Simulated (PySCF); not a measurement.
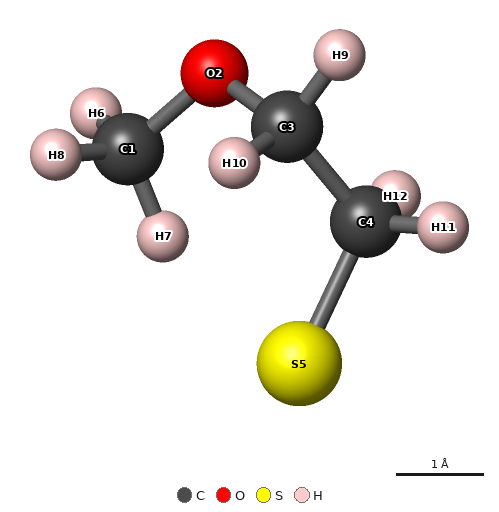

Starting structure of C3H7OS (charge −1). The picture is a ball-and-stick view, seen at a tilt.

The start comes from GFN2-xTB.

Level of theory: PySCF 2.14.0, density-fitted response routines, PBE0-D3(BJ)/def2-SVP geometry optimisation, gas phase.

```xyz
12

C    -1.5292    0.0759   -0.5605
O    -1.0085   -0.1442    0.7341
C     0.3343   -0.5937    0.7044
C     1.3457    0.4554    0.2346
S     1.5516    0.5299   -1.5629
H    -2.4036    0.7190   -0.4514
H    -0.7820    0.5523   -1.2061
H    -1.8294   -0.8770   -1.0201
H     0.5474   -0.8827    1.7436
H     0.4180   -1.4875    0.0666
H     2.3206    0.2122    0.6812
H     1.0364    1.4397    0.6104
```

> Predict the outcome.

The largest move after the best rigid fit is that of H12, 0.25 Å. Largest moves by element: H 0.25 Å, O 0.14 Å, S 0.13 Å, C 0.07 Å. Some distances before and after: C1–H6 1.091 → 1.105 Å, C1–O2 1.413 → 1.401 Å, C1–H7 1.096 → 1.108 Å, O2–C3 1.416 → 1.410 Å. Among the angles between lasting bonds that change: H11–C4–H12 108.0° → 104.9°, S5–C4–H12 109.6° → 112.6°, C3–C4–H12 108.9° → 105.9°. After 7 geometry steps the energy has fallen by 0.078 eV. Largest force component: 0.72 eV/Å at the start, 0.012 eV/Å at the end. The run took roughly 30 core-seconds on a shared host.

Step by step:

```json
{"step": "0", "E − E(0), eV": "0.0000", "largest force component, eV/Å": "0.7233"}
{"step": "1", "E − E(0), eV": "-0.0716", "largest force component, eV/Å": "0.1700"}
{"step": "2", "E − E(0), eV": "-0.0724", "largest force component, eV/Å": "0.1172"}
{"step": "3", "E − E(0), eV": "-0.0760", "largest force component, eV/Å": "0.0764"}
{"step": "4", "E − E(0), eV": "-0.0769", "largest force component, eV/Å": "0.0186"}
{"step": "5", "E − E(0), eV": "-0.0775", "largest force component, eV/Å": "0.0291"}
{"step": "6", "E − E(0), eV": "-0.0781", "largest force component, eV/Å": "0.0327"}
{"step": "7", "E − E(0), eV": "-0.0783", "largest force component, eV/Å": "0.0125"}
```

The structure at the end:

```xyz
12

C    -1.5765    0.0555   -0.5822
O    -0.9898   -0.0182    0.6875
C     0.3262   -0.5242    0.6991
C     1.4154    0.4376    0.2280
S     1.5760    0.6559   -1.5676
H    -2.5399    0.5842   -0.4684
H    -0.9112    0.5722   -1.3020
H    -1.7889   -0.9587   -0.9906
H     0.5052   -0.8007    1.7592
H     0.3950   -1.4488    0.0863
H     2.3626    0.0487    0.6657
H     1.2272    1.3959    0.7591
```

After the run, drawn alike:

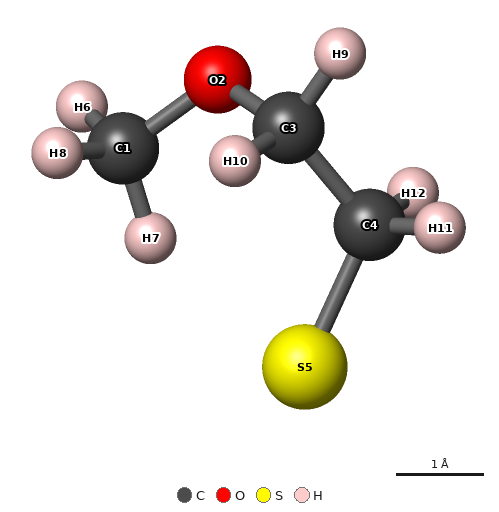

Limits of the set-up: the basis has no diffuse functions, which an anion needs.
